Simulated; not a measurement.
```sh
dft run in.yaml --threads 2 --pin off --events-out ev --progress --plain --max-ram 22528MiB --backend cpu
```

```yaml
crystal:
  periodic: [false, false, false]
  atoms:
    - {symbol: C, position_ang: [-0.669860, 0.875547, -0.557620]}
    - {symbol: Ge, position_ang: [-0.115167, -0.709043, 0.410344]}
    - {symbol: S, position_ang: [1.778603, -0.399068, 1.510726]}
    - {symbol: Cl, position_ang: [0.133964, -2.275678, -1.063211]}
    - {symbol: H, position_ang: [-0.820286, 1.699329, 0.140973]}
    - {symbol: H, position_ang: [-1.598956, 0.670965, -1.090544]}
    - {symbol: H, position_ang: [0.100045, 1.149359, -1.279203]}
    - {symbol: H, position_ang: [-1.118727, -1.232603, 1.445108]}
    - {symbol: H, position_ang: [2.398984, 0.174890, 0.466326]}
basis:
  gaussian: {orbitals: def2-TZVPP}
total_charge: 1
magnetization: {spin_polarized: true, initial_magnetization: 1}
hamiltonian: {xc: {name: wB97M-V}}
```

Geometry: the geometry of the neutral molecule.

What structure does this define?

It has 9 atoms: 1 carbon, 5 hydrogen, 1 chlorine, 1 germanium and 1 sulfur (CH₅ClGeS⁺). It is an open-shell species. Coordination: 1 C tetrahedral; 1 Ge tetrahedral; 1 S bent.

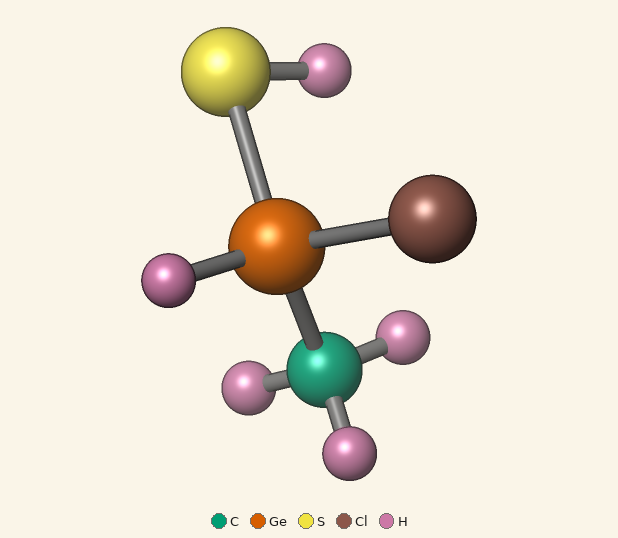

The wB97M-V/def2-TZVPP run behind this (9 atoms in its input) needed 37 s (wall time) on 2 threads of AMD EPYC 7R13. The host was shared with other jobs. The program was a development build.
